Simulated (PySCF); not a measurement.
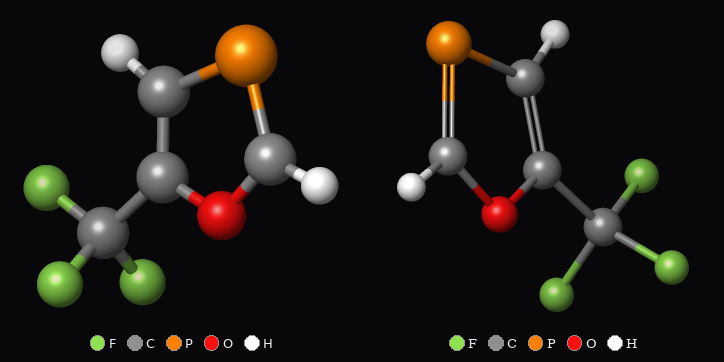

Two views of one molecule.

Computed geometry: GFN2-xTB optimisation. No frequency run is at hand to confirm it as a minimum.

> Which formula does it have?

C4H2F3OP, 11 atoms: 4 carbon, 2 hydrogen, 3 fluorine, 1 oxygen and 1 phosphorus.

> Give a SMILES string for it.

FC(F)(F)c1cpco1

The parts below concern this one geometry. Atoms keep their numbers from picture to picture.

**Symmetry**

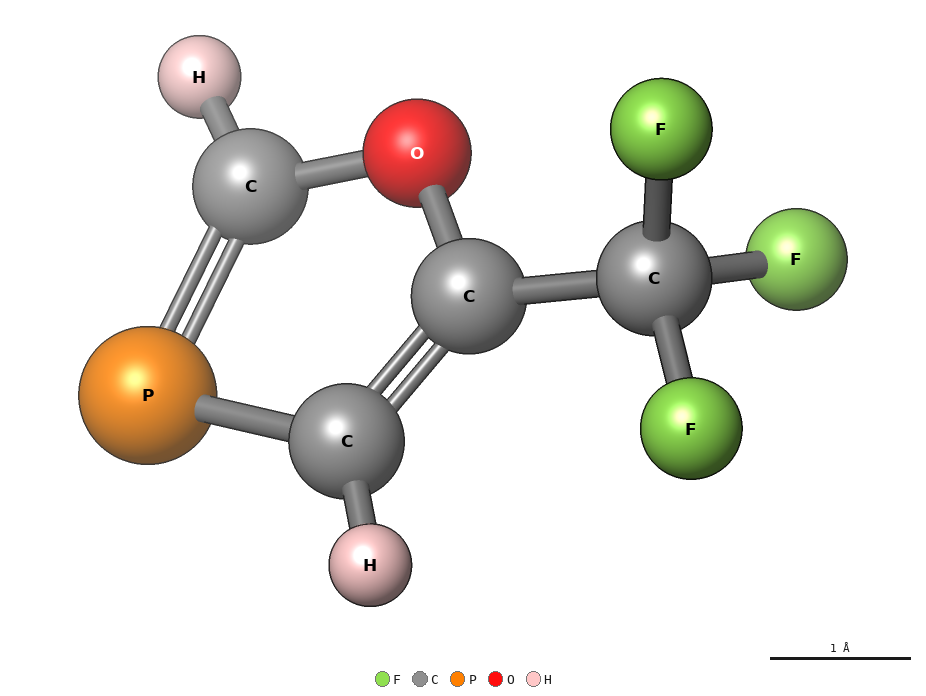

Distant atoms are faded towards the background colour. No frequency run is at hand to confirm it as a minimum. Masses are those of the most abundant isotopes; constants are for the rigid equilibrium geometry.

> Classify the rotor and give the rotational constants (MHz).

An asymmetric top (Cs): A = 3255, B = 901, C = 804 MHz. Ray's parameter κ is −0.92, close to the prolate limit.

**Bond orders**

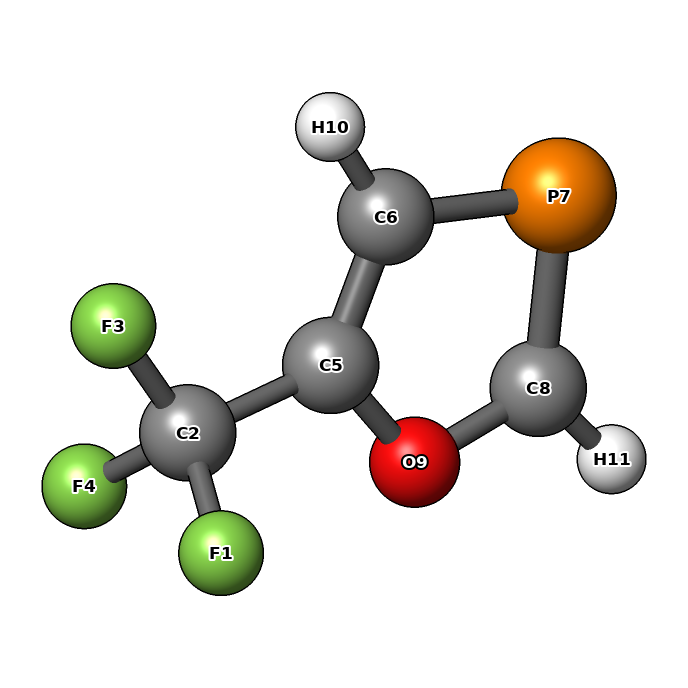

The thickness of each stick grows with its Mayer bond order. No frequency run is at hand to confirm it as a minimum. Level of theory: PBE0/pcSseg-1 (PySCF 2.14.0).

List the Mayer bond orders of C2–F3, F1–C2, C2–C5, C5–C6, C5–O9, C6–P7, C6–H10, P7–C8, C8–O9, C8–H11 (one bond of each equivalent set).

```csv
bond,Mayer order,length (Å)
C2–F3,1.00,1.338
F1–C2,1.00,1.342
C2–C5,0.95,1.498
C5–C6,1.52,1.360
C5–O9,1.06,1.336
C6–P7,1.16,1.767
C6–H10,0.97,1.074
P7–C8,1.54,1.713
C8–O9,1.10,1.335
C8–H11,0.96,1.076
```

**Charges**

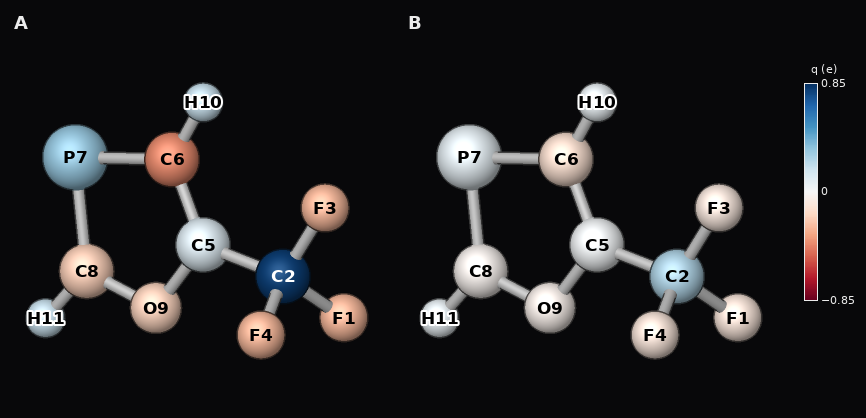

Atomic charges of one calculation by 2 schemes, on one colour scale. No frequency run is at hand to confirm it as a minimum. Level of theory: PBE0/pcSseg-1 (PySCF 2.14.0).

> The schemes are Hirshfeld, IAO. Which panel shows which?

A IAO, B Hirshfeld.

List the charges (e), one line for each set of equivalent atoms.

| atom | IAO | Hirshfeld |
| --- | --- | --- |
| F1, F4 | −0.27 | −0.10 |
| C2 | 0.80 | 0.26 |
| F3 | −0.27 | −0.08 |
| C5 | 0.11 | 0.02 |
| C6 | −0.40 | −0.13 |
| P7 | 0.32 | 0.07 |
| C8 | −0.20 | −0.03 |
| O9 | −0.19 | −0.04 |
| H10 | 0.19 | 0.06 |
| H11 | 0.19 | 0.06 |

**Electronic properties**

No frequency run is at hand to confirm it as a minimum. Properties computed with PBE0/def2-SVPD, gas phase (PySCF 2.14.0). Excitations: vertical, linear response.

> What is the brightest of the 6 lowest singlets?

6.72 eV.

> Give the dipole moment at this level.

1.71 D.

> Estimate the LUMO energy (Kohn–Sham orbital).

−1.58 eV.

> Estimate the HOMO energy (Kohn–Sham orbital).

−7.58 eV.

The geometry is semi-empirical. Around P such bond lengths and angles can be off by a tenth of an ångström or more and by several degrees, and values that hang on the shape move with them.

Wall-clock times with 11 atoms in the input: PBE0/pcSseg-1 NMR shielding, 85 s; TDDFT PBE0/def2-SVPD, 1.9 min. They ran on one thread (processor not recorded). The times give a sense of scale, and aren't a controlled comparison.
